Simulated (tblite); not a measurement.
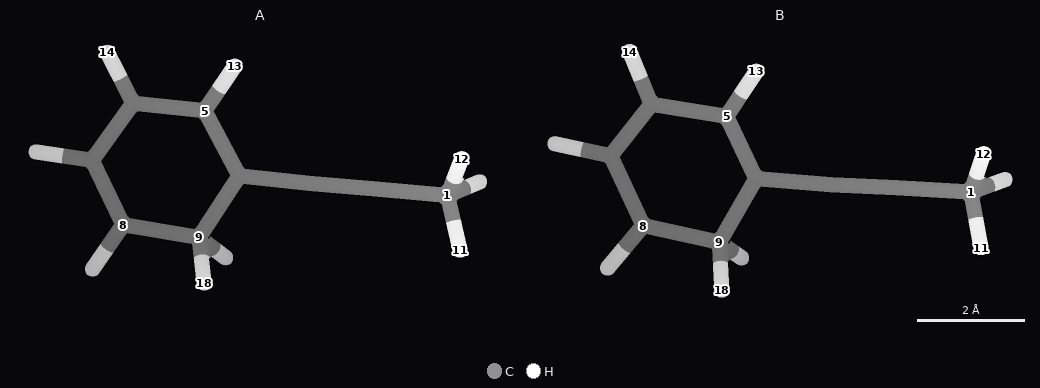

Two geometries of C9H9 (charge +1), drawn at one scale. One is the start of a relaxation, the other its converged end. The picture is a stick view, seen from a free direction.

These are results of tblite, GFN2-xTB geometry optimisation, gas phase, not measurements. 

**Which geometry has the lower energy?**

Structure A is the relaxed one. The atom that moves furthest after the best rigid fit is an H atom (0.16 Å). Largest moves by element: H 0.16 Å, C 0.11 Å. Near-neighbour distances that change, for instance: C–C 1.457 → 1.357 Å, C–C 1.316 → 1.412 Å, C–C 1.307 → 1.396 Å, C–C 1.458 → 1.379 Å. Among the angles between lasting bonds that change: C–C–C 109.8° → 115.9°, C–C–C 125.7° → 119.9°, H–C–H 107.9° → 102.1°. Over 53 geometry steps the energy falls by 88.5 kJ/mol.

The GFN2-xTB geometry optimisation behind this (18 atoms in its input) took 0.28 s of wall time on one thread of Arm Neoverse V2, with a peak memory of 0.18 GiB. The host was shared, so the time is rough.
